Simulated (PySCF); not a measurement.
# C4H6BF: the cost of one run

Programs: PySCF 2.14.0, with density-fitted response routines of our own. Each step states its level of theory. These are calculated values for one molecule in the gas phase, unless marked as measured. Atoms are numbered from 0 throughout.

## 1. The starting structure

12 atoms, charge 0, multiplicity 1; geometry from: GFN2-xTB. The atoms were then displaced at random by about 0.01 Å, so the start is not that level's minimum.

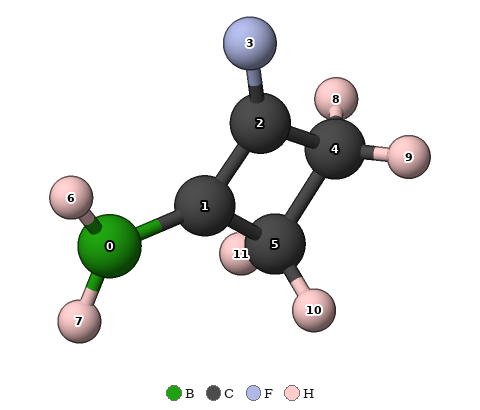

The starting geometry (boron green, carbon dark grey, fluorine light blue, hydrogen pink), atoms numbered.

## 2. Relaxing the molecule at PBE0-D3(BJ)/def2-SVP

The job: settings as JSON, then the geometry in Å.

```
{"job": {"xc": "PBE0", "basis": "def2-SVP", "d3": "d3bj", "grid": 1, "shake": 0.01, "kind": "geom"}, "charge": 0, "multiplicity": 1}
B      2.126950    -0.166840     0.121960
C      0.587430     0.017550     0.043830
C     -0.290530     1.036700     0.230960
F     -0.090140     2.322420     0.570830
C     -1.527090     0.283720    -0.051180
C     -0.577610    -0.907180    -0.278020
H      2.780080     0.776970     0.398390
H      2.605400    -1.176470    -0.112690
H     -2.209050     0.196650     0.821600
H     -2.087000     0.621630    -0.903400
H     -0.583970    -1.300870    -1.283250
H     -0.694780    -1.732550     0.431950
```

Started as:

```sh
> OMP_NUM_THREADS=1 python probes_run.py task.json out
```

One launch serves the whole session: the jobs run in the order shown.

Q: Estimate the wall time and peak memory of this first job on 1 thread of Arm Neoverse V1, shared host.

About 38 s, with a peak of 0.46 GiB.
